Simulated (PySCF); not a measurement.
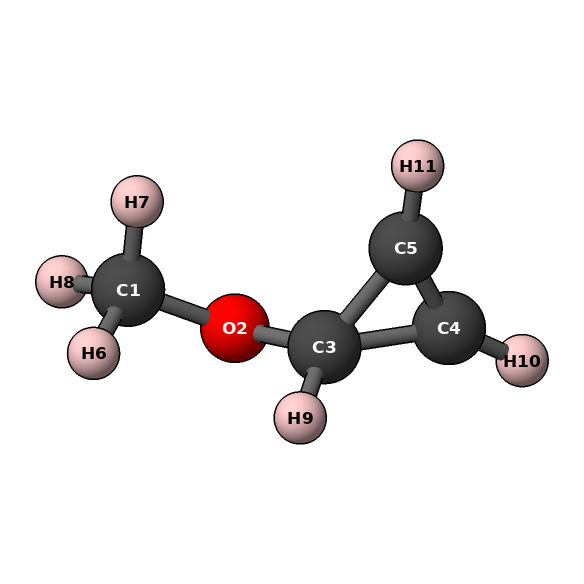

Computed geometry: PBE0-D3(BJ)/def2-SVP optimisation. No frequency run is at hand to confirm it as a minimum. Properties computed with GIAO PBE0/IGLO-III NMR shielding, non-relativistic, gas phase (PySCF 2.14.0). Principal shieldings σ11 ≤ σ22 ≤ σ33, span Ω = σ33 − σ11, skew κ = 3(σiso − σ22)/Ω.

Give the shielding tensors of the O atoms.

```
atom    σ11    σ22    σ33   σiso      Ω     κ
  O2  192.4  268.0  359.6  273.3  167.2  0.10
```

Shieldings and span in ppm.

Cost: the PBE0/IGLO-III NMR shielding run behind this (11 atoms in its input) needed 20 s (wall time) on one thread (processor not recorded).
